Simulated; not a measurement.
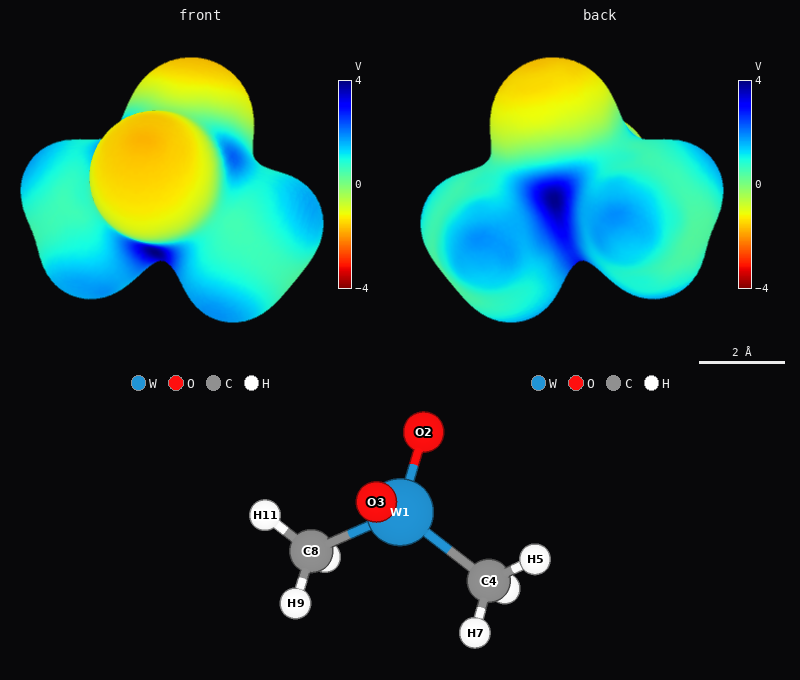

C$_{2}$H$_{6}$O$_{2}$W (WO2Me2). The electrostatic potential painted on the density surface at 0.004 e/bohr³, seen from the front and from behind; red is negative and blue positive. The bare structure is drawn below in the same view.

Geometry: PBE0-D4/def2-SVP; core potentials replace the inner electrons of W.

Theory: RKS PBE0-D4/def2-TZVP.

Input file:

```
crystal:
  periodic: [false, false, false]
  atoms:
    - {symbol: W, position_ang: [0.645946, 0.001903, 0.448241]}
    - {symbol: O, position_ang: [0.655036, -0.003174, 2.150669]}
    - {symbol: O, position_ang: [2.243835, 0.012853, -0.139200]}
    - {symbol: C, position_ang: [-0.316990, 1.757298, -0.209227]}
    - {symbol: H, position_ang: [0.179467, 2.669007, 0.160436]}
    - {symbol: H, position_ang: [-1.359749, 1.764503, 0.155036]}
    - {symbol: H, position_ang: [-0.316079, 1.791053, -1.313014]}
    - {symbol: C, position_ang: [-0.299580, -1.759376, -0.218589]}
    - {symbol: H, position_ang: [-0.325421, -1.768774, -1.322912]}
    - {symbol: H, position_ang: [-1.332317, -1.797543, 0.170696]}
    - {symbol: H, position_ang: [0.225852, -2.667759, 0.117864]}
basis:
  gaussian: {orbitals: def2-TZVP, initial_orbitals: start.molden}
hamiltonian: {xc: pbe0, dispersion: d4}
scf: {omitted_lower_state_checks: [starts]}
output: {orbitals: {seedname: orbitals}}
```

Launched as:

```sh
dft run in.yaml --threads 4 --pin off --events-out ev --progress --plain --max-ram 3916MiB
```

**Where is the surface potential most negative and most positive?**

The most negative region (about −1.7 V, or −39 kcal/mol for a unit charge) lies over O2 and O3, the most positive (about +3.7 V, or +85 kcal/mol for a unit charge) over W1.

Cost: the PBE0-D4/def2-TZVP single point behind this (11 atoms in its input) took 1.4 s (wall time) on 4 threads of Intel Xeon 6975P-C. The host was shared, so the time is rough. The program was a development build.
